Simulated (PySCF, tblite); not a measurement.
# C₅H₇B₂Cl₂N: geometry, infrared bands and NMR shifts

Wanted: the infrared bands and NMR shifts of C₅H₇B₂Cl₂N (`ClB(Cl)[BH2-][n+]1ccccc1`), by calculation.

The runs use tblite 0.8.0 and PySCF 2.14.0, with density-fitted response routines of our own; the level of theory stands in each step. All values are computed, except where a source is named. Atoms count from 0, in the outputs and in this text.

### Step 1. Starting geometry

17 atoms, charge 0, multiplicity 1; geometry from: force field or distance geometry start.

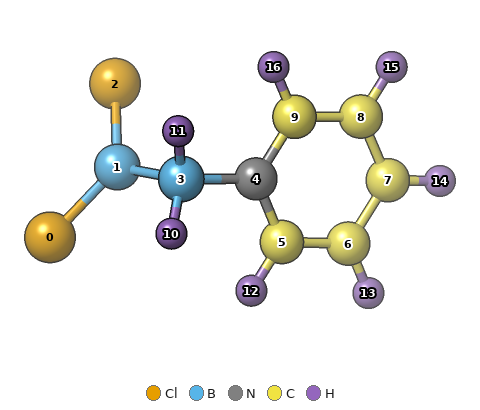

As it starts; chlorine amber, boron blue, nitrogen grey, carbon yellow, hydrogen purple, atoms numbered; sticks join atoms by distance.

### Step 2. Optimising the geometry with GFN2-xTB

What the job is given:

```
{"job": {"kind": "relax", "xc": "GFN2-xTB", "basis": "xTB"}, "charge": 0, "multiplicity": 1}
Cl     3.637300     0.280000    -1.956500
B      2.689700    -0.022300    -0.407000
Cl     2.981700    -1.591800     0.545900
B      1.544500     1.079400     0.114500
N      0.142600     0.417700     0.122500
C     -0.596900     0.411200    -1.041000
C     -1.848900    -0.192500    -1.075100
C     -2.341500    -0.797300     0.085100
C     -1.581100    -0.801300     1.249600
C     -0.336500    -0.182900     1.252500
H      1.553000     2.023400    -0.595700
H      1.825000     1.438900     1.222800
H     -0.216400     0.875200    -1.932600
H     -2.426900    -0.198700    -1.986900
H     -3.323300    -1.268400     0.069900
H     -1.964600    -1.269800     2.158800
H      0.255200    -0.188800     2.163400
```

Launch:

```bash
OMP_NUM_THREADS=1 python probes_run.py task.json out
```

One launch serves the whole session: the jobs run in the order shown.

What it wrote:

```text
step      E/eV     max force
  0    -783.89693    1.955
  1    -784.07243    1.439
  2    -784.22744    0.860
  3    -784.26740    0.847
  4    -784.29538    0.654
  5    -784.31685    0.402
  6    -784.32594    0.244
  7    -784.33040    0.205
  8    -784.33409    0.191
  9    -784.33668    0.115
 10    -784.33837    0.127
 11    -784.33963    0.100
 12    -784.34076    0.102
 13    -784.34166    0.074
 14    -784.34230    0.074
 15    -784.34286    0.077
 16    -784.34357    0.093
 17    -784.34449    0.095
 18    -784.34559    0.103
 19    -784.34687    0.087
 20    -784.34864    0.106
 21    -784.35155    0.176
 22    -784.35594    0.208
 23    -784.36076    0.250
 24    -784.36537    0.209
 25    -784.36983    0.185
 26    -784.37431    0.280
 27    -784.37842    0.297
 28    -784.38401    0.185
 29    -784.38898    0.173
 30    -784.39406    0.240
 31    -784.39821    0.271
 32    -784.40480    0.191
 33    -784.40900    0.324
 34    -784.41264    0.266
 35    -784.41626    0.153
 36    -784.41923    0.110
 37    -784.42188    0.120
 38    -784.42457    0.150
 39    -784.42745    0.161
 40    -784.43093    0.162
 41    -784.43410    0.115
 42    -784.43601    0.096
 43    -784.43747    0.096
 44    -784.43892    0.091
 45    -784.44025    0.086
 46    -784.44152    0.077
 47    -784.44280    0.079
 48    -784.44390    0.078
 49    -784.44451    0.058
 50    -784.44508    0.058
 51    -784.44570    0.069
 52    -784.44639    0.075
 53    -784.44698    0.065
 54    -784.44739    0.042
 55    -784.44770    0.041
 56    -784.44802    0.039
 57    -784.44836    0.044
 58    -784.44866    0.050
 59    -784.44888    0.048
 60    -784.44905    0.042
 61    -784.44925    0.040
 62    -784.44953    0.043
 63    -784.44992    0.055
 64    -784.45041    0.055
 65    -784.45096    0.070
 66    -784.45148    0.062
 67    -784.45192    0.048
 68    -784.45230    0.063
 69    -784.45265    0.062
 70    -784.45301    0.059
 71    -784.45344    0.060
 72    -784.45385    0.060
 73    -784.45420    0.040
 74    -784.45450    0.047
 75    -784.45483    0.052
 76    -784.45526    0.055
 77    -784.45566    0.049
 78    -784.45591    0.033
 79    -784.45604    0.028
 80    -784.45613    0.023
 81    -784.45623    0.025
 82    -784.45632    0.029
 83    -784.45638    0.023
 84    -784.45642    0.016
 85    -784.45644    0.013
 86    -784.45646    0.013
 87    -784.45648    0.012
 88    -784.45651    0.013
 89    -784.45654    0.012
 90    -784.45656    0.008
```

Along the way: (not every step is listed)

| step | energy from step 0 (eV) | largest force (eV/Å) |
| --- | --- | --- |
| 0 | 0.0000 | 1.9550 |
| 1 | -0.1755 | 1.4391 |
| 2 | -0.3305 | 0.8602 |
| 3 | -0.3705 | 0.8473 |
| 4 | -0.3985 | 0.6540 |
| 5 | -0.4199 | 0.4018 |
| 6 | -0.4290 | 0.2436 |
| 7 | -0.4335 | 0.2049 |
| 8 | -0.4372 | 0.1915 |
| 15 | -0.4459 | 0.0772 |
| 22 | -0.4590 | 0.2081 |
| 29 | -0.4920 | 0.1733 |
| 36 | -0.5223 | 0.1104 |
| 43 | -0.5405 | 0.0956 |
| 50 | -0.5481 | 0.0585 |
| 57 | -0.5514 | 0.0443 |
| 64 | -0.5535 | 0.0549 |
| 71 | -0.5565 | 0.0596 |
| 78 | -0.5590 | 0.0327 |
| 85 | -0.5595 | 0.0132 |
| 86 | -0.5595 | 0.0135 |
| 87 | -0.5596 | 0.0119 |
| 88 | -0.5596 | 0.0125 |
| 89 | -0.5596 | 0.0123 |
| 90 | -0.5596 | 0.0082 |

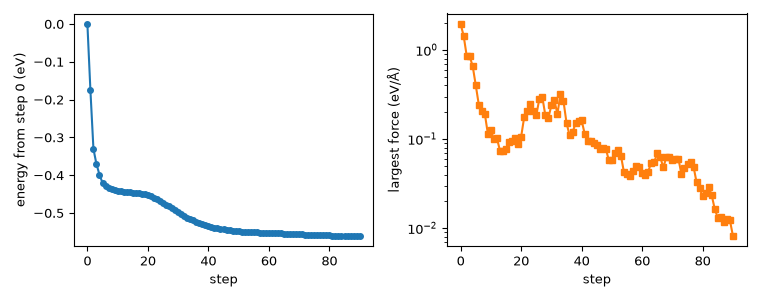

Energy and force, step by step.

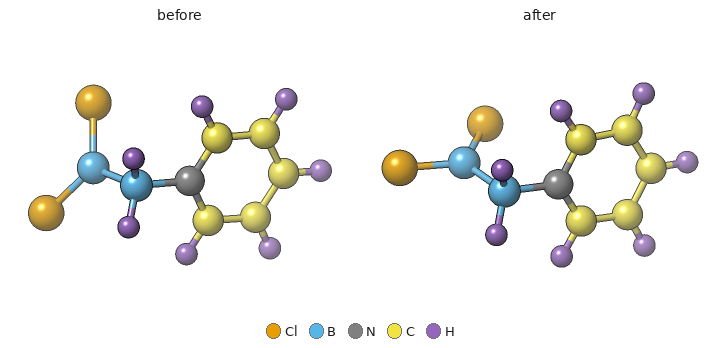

Before and after, at one scale.

Distances of close pairs at the start and the end, largest changes first:

| bond | before (Å) | after (Å) | change (Å) |
| --- | --- | --- | --- |
| Cl0–B1 | 1.841 | 1.721 | -0.120 |
| B1–Cl2 | 1.859 | 1.755 | -0.104 |
| N4–C5 | 1.379 | 1.334 | -0.045 |
| N4–C9 | 1.366 | 1.335 | -0.031 |
| B1–B3 | 1.672 | 1.703 | +0.030 |
| C8–H15 | 1.092 | 1.078 | -0.014 |
| C8–C9 | 1.390 | 1.379 | -0.011 |
| C5–C6 | 1.390 | 1.380 | -0.011 |

The final coordinates are the input of the step that follows.

### Step 3. Vibrational analysis with GFN2-xTB

What the job is given:

```
{"job": {"kind": "ir", "xc": "GFN2-xTB", "basis": "xTB"}, "charge": 0, "multiplicity": 1}
Cl     4.297258     0.182772    -0.700996
B      2.642241    -0.097536    -0.319403
Cl     2.215005    -1.793011    -0.164529
B      1.514176     1.150785    -0.058529
N      0.112664     0.504694     0.040231
C     -0.725486     0.505656    -0.997554
C     -1.932332    -0.162922    -0.980809
C     -2.301022    -0.866173     0.157063
C     -1.428367    -0.861431     1.235855
C     -0.239163    -0.169985     1.137495
H      1.500290     1.954894    -0.936280
H      1.750564     1.674013     0.988621
H     -0.402370     1.061235    -1.864221
H     -2.573641    -0.131989    -1.847167
H     -3.237252    -1.399741     0.202175
H     -1.665243    -1.391331     2.144421
H      0.465679    -0.147902     1.953717
```

What it wrote:

```text
mode    cm-1     km/mol
  1      22.0      0.28
  2      44.3      0.63
  3      53.6      1.70
  4     152.4      0.32
  5     199.2      6.27
  6     267.8      1.91
  7     286.8      3.22
  8     328.8      1.80
  9     363.1      0.16
 10     424.3      2.50
 11     502.8      1.28
 12     531.6      0.83
 13     615.4      0.41
 14     667.7     37.76
 15     686.4     23.33
 16     709.2     14.25
 17     733.9     32.54
 18     762.1     39.43
 19     846.2    200.32
 20     885.2      0.37
 21     907.8      0.66
 22     924.0      0.17
 23     927.5      0.10
 24     960.6     22.17
 25    1006.7      6.10
 26    1016.7     52.59
 27    1092.5      1.34
 28    1110.8      0.18
 29    1119.4     29.59
 30    1162.9      0.06
 31    1197.6     18.46
 32    1226.0     38.34
 33    1273.0      2.49
 34    1312.1      0.12
 35    1421.5     10.38
 36    1438.3     24.15
 37    1553.6      0.63
 38    1585.4     52.99
 39    2417.0    120.01
 40    2461.3    140.88
 41    3098.8      0.45
 42    3102.5      1.89
 43    3106.0      6.87
 44    3112.5     15.72
 45    3116.3      5.92
```

Which atoms move in the most intense modes:

| cm⁻¹ | km/mol | atoms |
| --- | --- | --- |
| 668 | 37.8 | B1 18 %, N4 13 %, C6 11 %, C8 10 % |
| 762 | 39.4 | H14 15 %, N4 14 %, H13 11 %, H15 11 % |
| 846 | 200.3 | B1 75 %, B3 14 % |
| 1017 | 52.6 | H10 51 %, B3 18 %, H11 13 % |
| 1226 | 38.3 | H10 39 %, H11 37 % |
| 1585 | 53.0 | C8 22 %, C6 21 %, C9 21 %, C5 21 % |
| 2417 | 120.0 | H11 90 % |
| 2461 | 140.9 | H10 91 % |

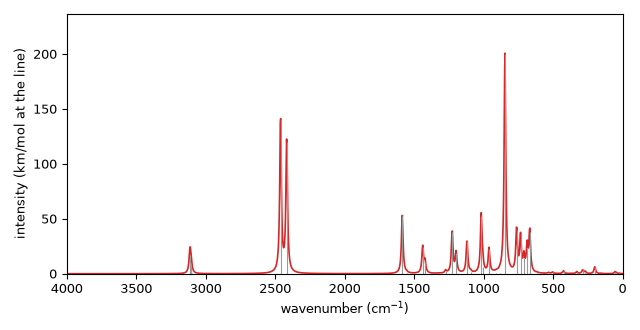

The infrared spectrum from these modes, unscaled. Lines are broadened to a width of 14 cm⁻¹ (Lorentzian).

### Step 4. NMR shieldings: PBE0/pcSseg-1

The job, as its differences from that of step 3:

```diff
@@ -1,2 +1,2 @@
-{"job": {"kind": "ir", "xc": "GFN2-xTB", "basis": "xTB"}, "charge": 0, "multiplicity": 1}
+{"job": {"kind": "nmr", "xc": "PBE0", "basis": "pcSseg-1"}, "charge": 0, "multiplicity": 1}
 Cl     4.297258     0.182772    -0.700996
```

With the program's defaults for keys left out, this is: GIAO PBE0/pcSseg-1 NMR shielding, non-relativistic, gas phase.

What it wrote:

```text
coarse grid: 16256 points
cycle   1  E = -1218.8334917291  dE =  1.710e+00  |g| = 4.164e-01  |ddm| = 3.920e+00
cycle   2  E = -1218.8468757357  dE = -1.338e-02  |g| = 3.910e-01  |ddm| = 9.911e-01
cycle   3  E = -1218.8846446034  dE = -3.777e-02  |g| = 1.071e-01  |ddm| = 4.310e-01
cycle   4  E = -1218.8873295431  dE = -2.685e-03  |g| = 4.329e-02  |ddm| = 1.435e-01
cycle   5  E = -1218.8878050297  dE = -4.755e-04  |g| = 1.212e-02  |ddm| = 4.355e-02
cycle   6  E = -1218.8878359242  dE = -3.089e-05  |g| = 2.400e-03  |ddm| = 9.467e-03
cycle   7  E = -1218.8878369984  dE = -1.074e-06  |g| = 9.478e-04  |ddm| = 2.453e-03
final grid: 150544 points
cycle   8  E = -1218.9394731528  dE = -5.594e-05  |g| = 7.410e-03  |ddm| = 4.150e-02
cycle   9  E = -1218.9394697341  dE =  3.419e-06  |g| = 8.201e-03  |ddm| = 1.597e-02
cycle  10  E = -1218.9394861140  dE = -1.638e-05  |g| = 2.325e-03  |ddm| = 9.258e-03
cycle  11  E = -1218.9394873020  dE = -1.188e-06  |g| = 5.357e-04  |ddm| = 2.182e-03
cycle  12  E = -1218.9394873698  dE = -6.783e-08  |g| = 1.050e-04  |ddm| = 5.319e-04
cycle  13  E = -1218.9394873721  dE = -2.316e-09  |g| = 4.258e-05  |ddm| = 1.319e-04
cycle  14  E = -1218.9394873726  dE = -4.720e-10  |g| = 1.334e-05  |ddm| = 5.049e-05
converged SCF energy = -1218.9394873726

GIAO shielding tensors (ppm)
atom      isotropic    diamagn.    paramagn.     s11        s22        s33       span
  0 Cl     649.100    1146.923    -497.823    331.661    677.632    938.008    606.348
  1 B       17.992     193.490    -175.498    -75.396     41.889     87.481    162.878
  2 Cl     657.287    1149.657    -492.370    291.342    727.703    952.816    661.475
  3 B      117.079     187.407     -70.328     98.457    110.280    142.499     44.043
  4 N      -16.724     331.407    -348.130   -160.656   -148.445    258.931    419.586
  5 C       34.412     250.504    -216.093    -64.318     24.960    142.593    206.910
  6 C       55.664     256.861    -201.198    -55.694     44.995    177.689    233.383
  7 C       42.559     253.702    -211.143    -72.692     14.798    185.570    258.262
  8 C       55.475     256.459    -200.984    -55.610     43.861    178.176    233.786
  9 C       31.514     251.620    -220.106    -68.394     16.162    146.774    215.169
 10 H       28.668      29.420      -0.751     24.839     28.955     32.211      7.372
 11 H       28.505      28.825      -0.320     25.440     28.200     31.874      6.434
 12 H       23.051      31.102      -8.051     18.023     22.666     28.463     10.440
 13 H       24.099      29.869      -5.770     21.026     24.438     26.835      5.809
 14 H       23.639      29.294      -5.655     20.909     23.695     26.313      5.404
 15 H       23.954      30.062      -6.107     20.994     24.034     26.836      5.842
 16 H       23.006      31.450      -8.444     19.015     21.730     28.273      9.258
```

It took 91 s on 1 thread of Arm Neoverse N1, shared host; peak memory 0.98 GiB.

The references, computed at this level on geometries of the same kind, shield at (ppm): 1H TMS 31.72, 13C TMS 186.9, 15N NH3 267.7, 11B BF3·OEt2 100.1, 35Cl HCl 950. Their shielding less the atom's gives the shift. The references are single molecules in the gas phase, so shifts against H2O, NH3, PH3, H3PO4 or CFCl3 are not on the usual liquid scales and can be off by tens of ppm. Atoms listed in one row are averaged.

| atoms | environment | σ (ppm) | δ (ppm) | δ scaled to CDCl3 |
| --- | --- | --- | --- | --- |
| C5, C9 | aromatic CH next to a ring nitrogen | 33.0 | 154.0 | 148.4 |
| C7 | aromatic CH | 42.6 | 144.4 | 139.0 |
| C6, C8 | aromatic CH | 55.6 | 131.4 | 126.3 |
| H12, H16 | hydrogen on an aromatic CH next to a ring nitrogen | 23.03 | 8.69 | 8.30 |
| H14 | hydrogen on an aromatic CH | 23.64 | 8.08 | 7.72 |
| H13, H15 | hydrogen on an aromatic CH | 24.03 | 7.69 | 7.36 |
| H10, H11 | hydrogen on a boron bonded to B, N | 28.59 | 3.13 | – |
| Cl0, Cl2 | chlorine bonded to B | 653 | 297 | – |
| B1 | boron bonded to B, 2 Cl | 18.0 | 82.1 | – |
| B3 | boron bonded to B, N, 2 H | 117.1 | -17.0 | – |
| N4 | donor nitrogen of a Lewis adduct | -16.7 | 284.5 | – |

The scaled column applies a straight-line fit of computed shieldings to shifts measured in CDCl3, with any fitted terms for Cl, Br or S neighbours (root-mean-square error 0.16 ppm for H, 1.9 ppm for C).

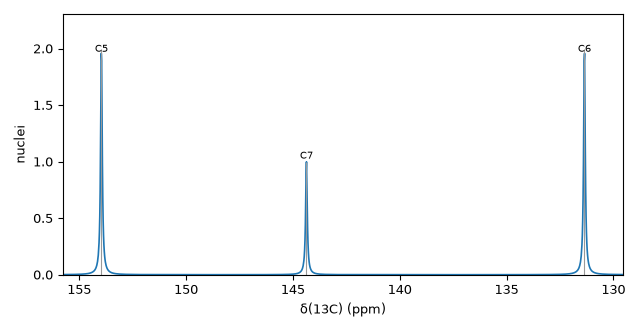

13C lines at the computed shifts, without couplings. Lines are broadened to a width of 0.09 ppm (Lorentzian).

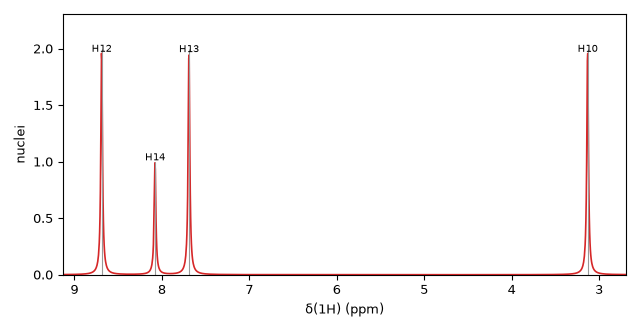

1H lines at the computed shifts, without couplings. Lines are broadened to a width of 0.02 ppm (Lorentzian).

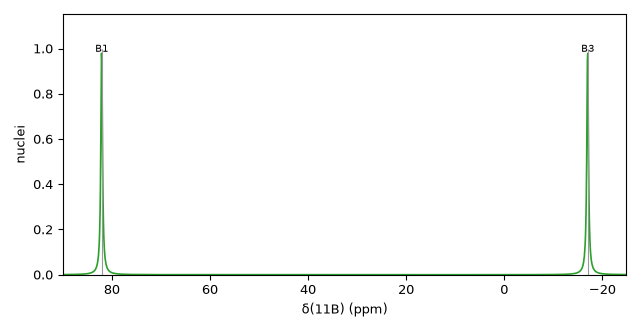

11B lines at the computed shifts, without couplings. Lines are broadened to a width of 0.40 ppm (Lorentzian).

The run also stored atomic charges by several schemes (e):

| atoms | Mulliken | IAO | Hirshfeld | ESP fit |
| --- | --- | --- | --- | --- |
| Cl0, Cl2 | -0.21 | -0.08 | -0.10 | -0.17 |
| B1 | 0.24 | 0.06 | 0.09 | 0.22 |
| B3 | -0.12 | -0.42 | -0.13 | -0.17 |
| N4 | -0.55 | -0.01 | 0.02 | 0.14 |
| C5, C9 | 0.26 | 0.00 | 0.06 | 0.00 |
| C6, C8 | -0.17 | -0.16 | -0.03 | -0.24 |
| C7 | 0.02 | -0.11 | -0.01 | 0.02 |

ESP fit charges:

Cl0 -0.14; B1 0.22; Cl2 -0.19; B3 -0.17; N4 0.14; C5 0.01; C6 -0.25; C7 0.02; C8 -0.22; C9 0.00; H10 -0.11; H11 -0.09; H12 0.16; H13 0.18; H14 0.14; H15 0.17; H16 0.16

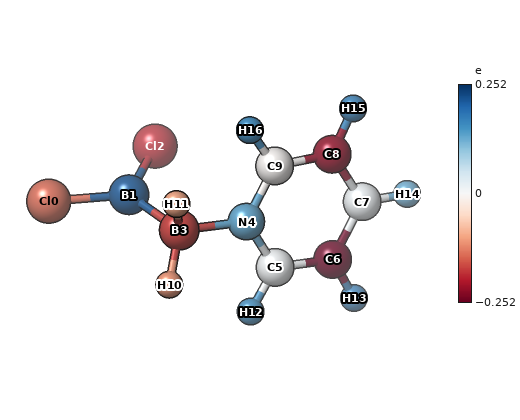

ESP fit charges, as colours on the atoms.

Mayer bond orders: Cl0–B1 1.16, B1–Cl2 1.08, B1–B3 0.96, B3–N4 0.63, N4–C5 1.30, C5–C6 1.43, C6–C7 1.41, C7–C8 1.41, C8–C9 1.43, C9–N4 1.29.

Ring of atoms N4, C5, C6, C7, C8, C9: NICS(0) -7.4, NICS(1) -10.3, NICS(1)zz -26.7 ppm (means of both faces).

### Step 5. Summary of results

| quantity | value |
| --- | --- |
| strongest single infrared mode (GFN2-xTB) | 846 cm⁻¹, 200 km/mol |
| zero-point energy (GFN2-xTB) | 72.5 kcal/mol |
| 13C shifts against TMS (PBE0/pcSseg-1, means over atoms taken as alike) | 154.0, 144.4, 131.4 ppm |
| 1H shifts against TMS (PBE0/pcSseg-1, means over atoms taken as alike) | 8.69, 8.08, 7.69, 3.13 ppm |
| 35Cl shifts against HCl (PBE0/pcSseg-1, means over atoms taken as alike) | 297 ppm |
| 11B shifts against BF3·OEt2 (PBE0/pcSseg-1) | 82.1, -17.0 ppm |
| 15N shifts against NH3 (PBE0/pcSseg-1) | 284.5 ppm |

**Reading.** Relaxing lowered the energy by 0.560 eV in 90 steps; the close pair that moved most is Cl0–B1, from 1.841 to 1.721 Å. All 45 modes are real, so the xTB geometry is a minimum. The strongest single mode, at 846 cm⁻¹, moves mainly B1. Unscaled tight-binding wavenumbers are off by several per cent, some by more. Its intensities can rank the bands wrongly. At PBE0/pcSseg-1: Shielding is most anisotropic at Cl0, Cl2 (span 634 ppm, paramagnetic term -495 ppm). NICS(1)zz of -27 ppm above the planar ring from N4 marks a diatropic (aromatic) ring current.
